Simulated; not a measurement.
# Run report: C$_{2}$H$_{7}$AlClF, geometry relaxation (part 2 of 3)

Continued. System: C$_{2}$H$_{7}$AlClF. Method: RKS PBE0-D4/def2-TZVP. The geometry is a transition state displaced along its imaginary mode. The reaction was set up to form Al1–Cl6 and C2–H5 and to break Al1–C2 and H5–Cl6 (atoms counted from 1 in the order of the input); sticks are drawn by distance alone.

Geometry of the input (Å):
```
Al -0.4447  -0.4003  0.2345
C  1.1491  0.2432  1.1124
C  -0.4955  -0.7604  -1.6857
F  -1.5554  -1.1765  1.2198
H  -0.3286  1.7156  0.9213
Cl -1.3970  2.0178  0.4469
H  1.8573  0.6419  0.4240
H  1.5590  -0.6808  1.5720
H  1.1184  0.9733  1.9770
H  -0.0170  0.0290  -2.2660
H  0.0660  -1.6828  -1.8812
H  -1.5116  -0.9201  -2.0750
```

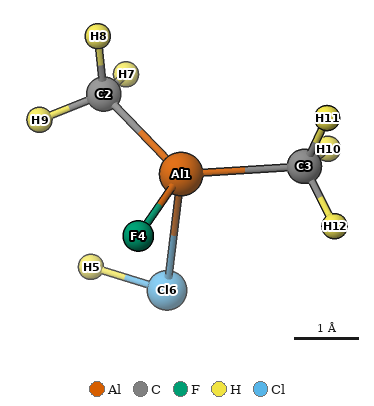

*The geometry at step 12 of the log (ball-and-stick view, seen at a tilt; atoms are numbered from 1 in the order of the input).*

Trajectory as extended XYZ, continued
```
12
Properties=species:S:1:pos:R:3:forces:R:3 step=3 energy=-24017.79952
Al   -0.4358   -0.4548    0.2230   -0.0176   0.0542   0.0952
C     1.1860    0.1812    1.1290    0.1084  -0.1301  -0.0116
C    -0.4973   -0.7891   -1.6896   -0.0137  -0.0283   0.0064
F    -1.5651   -1.1844    1.2069    0.0351   0.0186  -0.0564
H    -0.3673    2.0758    1.0588   -0.7654   0.0106  -0.4645
Cl   -1.4734    1.9765    0.3468    0.7049   0.0957   0.4504
H     1.9075    0.6168    0.4292   -0.0235  -0.0148   0.0187
H     1.6678   -0.6976    1.5749    0.0749   0.0150  -0.0150
H     1.0708    0.8801    1.9655   -0.0953  -0.0026   0.0074
H    -0.0261    0.0195   -2.2560    0.0012  -0.0054   0.0040
H     0.0496   -1.7081   -1.9259   -0.0027  -0.0097  -0.0344
H    -1.5166   -0.9159   -2.0626   -0.0062  -0.0033  -0.0001
12
Properties=species:S:1:pos:R:3:forces:R:3 step=4 energy=-24017.83013
Al   -0.4233   -0.4633    0.2256    0.1298  -0.0096   0.1109
C     1.2087    0.1430    1.1337    0.0604  -0.0512   0.0381
C    -0.4967   -0.7985   -1.6880   -0.0375  -0.0021  -0.0078
F    -1.5567   -1.1939    1.2024   -0.0191   0.0349  -0.0334
H    -0.4444    2.2525    1.0690   -0.6107  -0.1174  -0.4242
Cl   -1.4832    1.9783    0.3184    0.5790   0.1519   0.4081
H     1.9131    0.6195    0.4429   -0.0293  -0.0086   0.0246
H     1.7221   -0.7307    1.5555    0.0094   0.0263  -0.0518
H     1.0648    0.8191    1.9859   -0.0676  -0.0322  -0.0471
H    -0.0232    0.0087   -2.2543    0.0025   0.0000  -0.0117
H     0.0391   -1.7212   -1.9375   -0.0098   0.0101   0.0064
H    -1.5202   -0.9134   -2.0536   -0.0072  -0.0023  -0.0122
12
Properties=species:S:1:pos:R:3:forces:R:3 step=5 energy=-24017.84663
Al   -0.3688   -0.5006    0.2247   -0.2693   0.1239   0.1039
C     1.2533    0.1050    1.1331    0.1489  -0.0083   0.1273
C    -0.4894   -0.8250   -1.6923    0.0092  -0.0669  -0.0020
F    -1.5966   -1.0869    1.1983    0.2121   0.0017  -0.1272
H    -0.5924    2.3733    1.1281   -0.1751  -0.0382  -0.1430
Cl   -1.5099    2.0202    0.2923    0.2246   0.0170   0.1130
H     1.9135    0.6785    0.4677   -0.1012  -0.0741   0.0916
H     1.8326   -0.7642    1.4815   -0.0667   0.1411  -0.0602
H     1.0600    0.7123    2.0308    0.0073  -0.1250  -0.1620
H     0.0156   -0.0432   -2.2686   -0.0051  -0.0114   0.0247
H     0.0030   -1.7720   -1.9451   -0.0188   0.0309  -0.0128
H    -1.5208   -0.8973   -2.0506    0.0340   0.0093   0.0467
12
Properties=species:S:1:pos:R:3:forces:R:3 step=6 energy=-24017.83413 accepted=F
Al   -0.3786   -0.5009    0.2354   -0.0753  -0.0629   0.1762
C     1.2492    0.0872    1.1408    0.1709  -0.0169   0.1594
C    -0.5021   -0.8242   -1.6806   -0.0260  -0.0030  -0.0294
F    -1.5556   -1.1863    1.2102    0.1600   0.1612  -0.1588
H    -0.6758    2.5352    1.1570   -0.5011  -0.4433  -0.7275
Cl   -1.3797    2.0258    0.1671    0.4480   0.3781   0.6914
H     1.8785    0.7168    0.4963   -0.0983  -0.0816   0.1002
H     1.8580   -0.7855    1.4262   -0.0861   0.1574  -0.0581
H     1.0546    0.6361    2.0754    0.0202  -0.1056  -0.1871
H    -0.0150   -0.0313   -2.2572   -0.0100  -0.0169   0.0086
H     0.0027   -1.7620   -1.9425   -0.0270   0.0319   0.0187
H    -1.5359   -0.9110   -2.0280    0.0248   0.0018   0.0065
12
Properties=species:S:1:pos:R:3:forces:R:3 step=7 energy=-24017.85612
Al   -0.3726   -0.4513    0.2261    0.0242  -0.1437   0.0161
C     1.2656    0.0925    1.1440   -0.0602   0.0943  -0.0536
C    -0.4939   -0.8180   -1.6810    0.0001   0.0425   0.0091
F    -1.5565   -1.0858    1.2105   -0.0253   0.0173  -0.0035
H    -0.6414    2.3610    1.1070   -0.0682   0.0290  -0.0389
Cl   -1.4919    2.0267    0.2021    0.1362  -0.0544   0.0613
H     1.9048    0.7124    0.5081    0.0204   0.0153   0.0253
H     1.8566   -0.7826    1.4338   -0.0234  -0.0185  -0.0220
H     1.0626    0.6412    2.0685    0.0241   0.0160   0.0359
H     0.0079   -0.0429   -2.2675   -0.0078   0.0022  -0.0294
H    -0.0107   -1.7684   -1.9317   -0.0069  -0.0006   0.0236
H    -1.5305   -0.8848   -2.0199   -0.0132   0.0005  -0.0240
12
Properties=species:S:1:pos:R:3:forces:R:3 step=8 energy=-24017.86075
Al   -0.3719   -0.4467    0.2272    0.0424  -0.0853  -0.0015
C     1.2651    0.0971    1.1466   -0.0248   0.0416  -0.0350
C    -0.4972   -0.8137   -1.6792    0.0218  -0.0050  -0.0142
F    -1.5603   -1.0756    1.2082   -0.0432  -0.0221   0.0256
H    -0.6481    2.3695    1.1012   -0.0190   0.0293   0.0074
Cl   -1.4687    1.9888    0.1900    0.0491   0.0056   0.0063
H     1.9001    0.7344    0.5239    0.0096   0.0141   0.0142
H     1.8628   -0.7813    1.4131   -0.0126  -0.0067  -0.0158
H     1.0643    0.6223    2.0854    0.0103   0.0141   0.0268
H     0.0088   -0.0472   -2.2737   -0.0085   0.0046  -0.0121
H    -0.0206   -1.7693   -1.9247   -0.0113   0.0051   0.0139
H    -1.5342   -0.8782   -2.0181   -0.0140   0.0047  -0.0157
12
Properties=species:S:1:pos:R:3:forces:R:3 step=9 energy=-24017.86518
Al   -0.3686   -0.4681    0.2308   -0.0051   0.0112  -0.0147
C     1.2618    0.0999    1.1463    0.0030  -0.0020   0.0158
C    -0.4975   -0.8260   -1.6789   -0.0071   0.0038   0.0045
F    -1.5724   -1.0830    1.2041    0.0103  -0.0058   0.0066
H    -0.6666    2.4015    1.1258    0.0142   0.0153   0.0329
Cl   -1.4245    2.0056    0.1701   -0.0094  -0.0068  -0.0332
H     1.8674    0.7819    0.5416   -0.0083  -0.0001  -0.0076
H     1.8932   -0.7674    1.3690    0.0016   0.0017  -0.0061
H     1.0607    0.5829    2.1080   -0.0071  -0.0058   0.0029
H     0.0222   -0.0676   -2.2717    0.0158  -0.0068  -0.0004
H    -0.0411   -1.7914   -1.9227   -0.0014   0.0027  -0.0081
H    -1.5346   -0.8681   -2.0225   -0.0067  -0.0074   0.0075
12
Properties=species:S:1:pos:R:3:forces:R:3 step=10 energy=-24017.86548
Al   -0.3679   -0.4647    0.2296    0.0029   0.0062  -0.0120
C     1.2642    0.0999    1.1446   -0.0056   0.0004   0.0088
C    -0.4974   -0.8282   -1.6788   -0.0056   0.0014   0.0070
F    -1.5734   -1.0735    1.2049    0.0088  -0.0019   0.0066
H    -0.6893    2.3944    1.1438    0.0736   0.0474   0.1163
Cl   -1.4118    2.0132    0.1596   -0.0711  -0.0403  -0.1165
H     1.8663    0.7872    0.5426   -0.0072   0.0003  -0.0078
H     1.8977   -0.7674    1.3598    0.0051  -0.0026  -0.0027
H     1.0640    0.5768    2.1095   -0.0052  -0.0053   0.0060
H     0.0280   -0.0750   -2.2732    0.0109   0.0000  -0.0053
H    -0.0459   -1.7965   -1.9198   -0.0012  -0.0024  -0.0039
H    -1.5346   -0.8663   -2.0227   -0.0053  -0.0031   0.0035
12
Properties=species:S:1:pos:R:3:forces:R:3 step=11 energy=-24017.86572
Al   -0.3651   -0.4619    0.2275    0.0005   0.0024  -0.0026
C     1.2668    0.1001    1.1438   -0.0045  -0.0018   0.0048
C    -0.4977   -0.8298   -1.6797   -0.0055   0.0021   0.0052
F    -1.5719   -1.0649    1.2053    0.0096   0.0018   0.0029
H    -0.7133    2.3874    1.1622    0.1051   0.0647   0.1726
Cl   -1.3978    2.0192    0.1490   -0.1065  -0.0578  -0.1733
H     1.8662    0.7928    0.5454   -0.0059   0.0015  -0.0067
H     1.9028   -0.7670    1.3523    0.0063  -0.0038  -0.0011
H     1.0660    0.5702    2.1118   -0.0040  -0.0044   0.0052
H     0.0312   -0.0815   -2.2768    0.0108   0.0023  -0.0070
H    -0.0518   -1.8012   -1.9186   -0.0003  -0.0048  -0.0027
H    -1.5354   -0.8635   -2.0222   -0.0055  -0.0021   0.0027
12
Properties=species:S:1:pos:R:3:forces:R:3 step=12 energy=-24017.86691
Al   -0.3590   -0.4628    0.2278    0.0127   0.0226  -0.0235
C     1.2727    0.0978    1.1444    0.0406   0.0066   0.0232
C    -0.4974   -0.8366   -1.6784   -0.0153   0.0106   0.0055
F    -1.5722   -1.0494    1.2066   -0.0052  -0.0025   0.0168
H    -0.7598    2.3958    1.1894   -0.0984  -0.0574  -0.1572
Cl   -1.3695    2.0297    0.1134    0.0908   0.0561   0.1576
H     1.8507    0.8240    0.5612   -0.0334  -0.0450   0.0314
H     1.9296   -0.7638    1.3169   -0.0247   0.0489  -0.0046
H     1.0698    0.5330    2.1300    0.0154  -0.0259  -0.0457
H     0.0471   -0.1015   -2.2786    0.0113  -0.0112  -0.0027
H    -0.0751   -1.8193   -1.9138   -0.0010   0.0044  -0.0058
H    -1.5368   -0.8467   -2.0190    0.0072  -0.0072   0.0051
12
Properties=species:S:1:pos:R:3:forces:R:3 step=13 energy=-24017.86870
Al   -0.3511   -0.4459    0.2200    0.0046   0.0038   0.0087
C     1.2836    0.0977    1.1395    0.0202   0.0002   0.0117
C    -0.4976   -0.8392   -1.6802   -0.0122   0.0023  -0.0105
F    -1.5699   -1.0043    1.2100   -0.0053   0.0068   0.0044
H    -0.8456    2.3448    1.2374    0.0432   0.0436   0.1370
Cl   -1.3294    2.0538    0.0898   -0.0569  -0.0390  -0.1317
H     1.8685    0.8192    0.5599   -0.0131  -0.0163   0.0130
H     1.9319   -0.7688    1.3131   -0.0051   0.0165  -0.0004
H     1.0812    0.5330    2.1243    0.0107  -0.0125  -0.0251
H     0.0501   -0.1162   -2.2919    0.0100  -0.0046  -0.0052
H    -0.0831   -1.8274   -1.9061    0.0011   0.0013  -0.0028
H    -1.5384   -0.8467   -2.0160    0.0027  -0.0023   0.0010
12
Properties=species:S:1:pos:R:3:forces:R:3 step=14 energy=-24017.86938
Al   -0.3477   -0.4430    0.2194   -0.0035   0.0153   0.0042
C     1.2891    0.0958    1.1377    0.0174  -0.0033   0.0099
C    -0.4963   -0.8391   -1.6802   -0.0085  -0.0032  -0.0077
F    -1.5716   -0.9866    1.2117   -0.0018  -0.0017   0.0047
H    -0.8732    2.3348    1.2481    0.0240   0.0359   0.1048
Cl   -1.3311    2.0555    0.0858   -0.0329  -0.0286  -0.0991
H     1.8765    0.8140    0.5570   -0.0117  -0.0127   0.0098
H     1.9343   -0.7726    1.3127   -0.0039   0.0134  -0.0005
H     1.0886    0.5337    2.1215    0.0092  -0.0104  -0.0210
H     0.0564   -0.1213   -2.2934    0.0084  -0.0036  -0.0028
H    -0.0880   -1.8304   -1.9041    0.0006   0.0005  -0.0036
H    -1.5370   -0.8408   -2.0163    0.0026  -0.0018   0.0014
12
Properties=species:S:1:pos:R:3:forces:R:3 step=15 energy=-24017.86153 accepted=F
Al   -0.3364   -0.4236    0.2157    0.0257   0.0015   0.0310
C     1.3154    0.0818    1.1261   -0.0007  -0.0237  -0.0022
C    -0.4911   -0.8434   -1.6796   -0.0046   0.0086  -0.0134
F    -1.5694   -0.9254    1.2212    0.0006   0.0108  -0.0125
H    -1.0543    2.3318    1.3207   -0.1654  -0.1718  -0.8000
Cl   -1.2941    2.0807    0.0552    0.1519   0.1597   0.7892
H     1.9101    0.7912    0.5437    0.0032   0.0095  -0.0072
H     1.9477   -0.7962    1.2968    0.0001  -0.0061  -0.0040
H     1.1275    0.5226    2.1099   -0.0005   0.0069   0.0027
H     0.0837   -0.1493   -2.3014   -0.0150  -0.0126   0.0094
H    -0.1078   -1.8480   -1.8909   -0.0068   0.0156   0.0151
H    -1.5312   -0.8223   -2.0175    0.0115   0.0016  -0.0081
12
Properties=species:S:1:pos:R:3:forces:R:3 step=16 energy=-24017.87133
Al   -0.3424   -0.4309    0.2198    0.0124  -0.0155   0.0186
C     1.3052    0.0835    1.1328   -0.0044   0.0066   0.0020
C    -0.4927   -0.8383   -1.6782   -0.0077   0.0116  -0.0069
F    -1.5696   -0.9587    1.2177   -0.0004   0.0039  -0.0030
H    -0.9627    2.3539    1.2693   -0.0317  -0.0178  -0.0519
Cl   -1.3352    2.0616    0.0741    0.0313   0.0139   0.0489
H     1.8962    0.7977    0.5518    0.0025   0.0010  -0.0008
H     1.9425   -0.7914    1.3020   -0.0048  -0.0014  -0.0066
H     1.1144    0.5210    2.1178    0.0033   0.0001  -0.0038
H     0.0719   -0.1324   -2.2951   -0.0016  -0.0045   0.0005
H    -0.0954   -1.8359   -1.8945   -0.0017   0.0021   0.0065
H    -1.5322   -0.8299   -2.0175    0.0029   0.0000  -0.0036
12
Properties=species:S:1:pos:R:3:forces:R:3 step=17 energy=-24017.87146
Al   -0.3339   -0.4240    0.2184   -0.0048   0.0064   0.0317
C     1.3176    0.0800    1.1292   -0.0118  -0.0166  -0.0056
C    -0.4936   -0.8369   -1.6774    0.0065  -0.0074  -0.0115
F    -1.5672   -0.9282    1.2231    0.0118   0.0118  -0.0147
H    -1.0522    2.3262    1.2985   -0.0875  -0.0776  -0.3551
Cl   -1.2997    2.0745    0.0515    0.0759   0.0760   0.3545
H     1.9142    0.7872    0.5467    0.0095   0.0130  -0.0129
H     1.9468   -0.7995    1.3010    0.0113  -0.0159  -0.0013
H     1.1305    0.5222    2.1123   -0.0036   0.0075   0.0083
H     0.0774   -0.1410   -2.2998   -0.0053  -0.0039   0.0055
H    -0.1063   -1.8396   -1.8886   -0.0024   0.0027   0.0018
H    -1.5335   -0.8208   -2.0150    0.0005   0.0040  -0.0008
12
Properties=species:S:1:pos:R:3:forces:R:3 step=18 energy=-24017.87530
Al   -0.3256   -0.4125    0.2173    0.0134   0.0014   0.0243
C     1.3328    0.0736    1.1249   -0.0043  -0.0155  -0.0005
C    -0.4916   -0.8368   -1.6756   -0.0023  -0.0008  -0.0101
F    -1.5659   -0.8939    1.2242   -0.0010   0.0117   0.0009
H    -1.1467    2.3057    1.3137   -0.0454  -0.0568  -0.2582
Cl   -1.2818    2.0907    0.0465    0.0333   0.0504   0.2526
H     1.9376    0.7715    0.5386    0.0003   0.0049  -0.0017
H     1.9515   -0.8133    1.2996    0.0031  -0.0073  -0.0052
H     1.1514    0.5222    2.1064    0.0007   0.0059  -0.0071
H     0.0888   -0.1530   -2.3027   -0.0024  -0.0052   0.0006
H    -0.1190   -1.8465   -1.8804    0.0003   0.0075   0.0039
H    -1.5314   -0.8077   -2.0127    0.0042   0.0038   0.0004
12
Properties=species:S:1:pos:R:3:forces:R:3 step=19 energy=-24017.87601
Al   -0.3089   -0.3887    0.2193    0.0027   0.0272  -0.0314
C     1.3633    0.0635    1.1178    0.0087  -0.0160   0.0086
C    -0.4888   -0.8298   -1.6691    0.0022  -0.0317  -0.0081
F    -1.5689   -0.8069    1.2320    0.0080   0.0113   0.0155
H    -1.3160    2.2081    1.3288   -0.0054  -0.0471  -0.6603
Cl   -1.2558    2.1199    0.0268   -0.0040   0.0446   0.6746
H     1.9846    0.7386    0.5210   -0.0179  -0.0147   0.0119
H     1.9590   -0.8380    1.3026   -0.0102   0.0182  -0.0065
H     1.1943    0.5314    2.0930    0.0096  -0.0044  -0.0224
H     0.1131   -0.1727   -2.3052   -0.0094  -0.0130   0.0150
H    -0.1481   -1.8539   -1.8606   -0.0045   0.0227  -0.0056
H    -1.5278   -0.7715   -2.0065    0.0201   0.0028   0.0087
12
Properties=species:S:1:pos:R:3:forces:R:3 step=20 energy=-24017.87916
Al   -0.2942   -0.3700    0.2180    0.0467   0.0202   0.0037
C     1.3885    0.0514    1.1107    0.0091  -0.0347   0.0038
C    -0.4877   -0.8292   -1.6649   -0.0085  -0.0105  -0.0038
F    -1.5575   -0.7552    1.2398   -0.0317   0.0203   0.0238
H    -1.5040    2.1736    1.3205    0.1849  -0.0535  -0.8641
Cl   -1.1951    2.1548    0.0425   -0.2047   0.0355   0.8523
H     2.0206    0.7116    0.5091   -0.0054  -0.0058   0.0073
H     1.9666   -0.8607    1.2976    0.0004   0.0103  -0.0099
H     1.2316    0.5271    2.0837   -0.0015   0.0022  -0.0266
H     0.1230   -0.1879   -2.3084   -0.0066  -0.0081   0.0039
H    -0.1653   -1.8601   -1.8496    0.0024   0.0180   0.0057
H    -1.5265   -0.7554   -1.9991    0.0150   0.0060   0.0038
12
Properties=species:S:1:pos:R:3:forces:R:3 step=21 energy=-24017.90141
Al   -0.2797   -0.3454    0.2253    0.0873   0.0212  -0.0547
C     1.4151    0.0415    1.1090    0.0016  -0.0336   0.0095
C    -0.4914   -0.8151   -1.6531   -0.0093  -0.0332   0.0035
F    -1.5521   -0.6861    1.2528   -0.0586   0.0376   0.0428
H    -1.6437    2.0554    1.2534    0.1562   0.0222  -0.4821
Cl   -1.1603    2.1890    0.0518   -0.1852  -0.0423   0.4965
H     2.0593    0.6843    0.5013   -0.0060  -0.0064   0.0071
H     1.9739   -0.8818    1.2996   -0.0005   0.0107  -0.0124
H     1.2706    0.5272    2.0789    0.0011   0.0040  -0.0269
H     0.1285   -0.1915   -2.3051   -0.0065  -0.0039   0.0106
H    -0.1901   -1.8537   -1.8305    0.0034   0.0146  -0.0003
H    -1.5301   -0.7237   -1.9834    0.0165   0.0090   0.0065
```

Run time: a run of the PBE0-D4/def2-TZVP calculation behind this (12 atoms in its input) took 58 s on 8 threads of Arm Neoverse V2. The command was `dft run in.yaml --threads 8 --pin off --events-out ev --progress --plain --max-ram 19148MiB`. The host was shared, and the program was a development build.
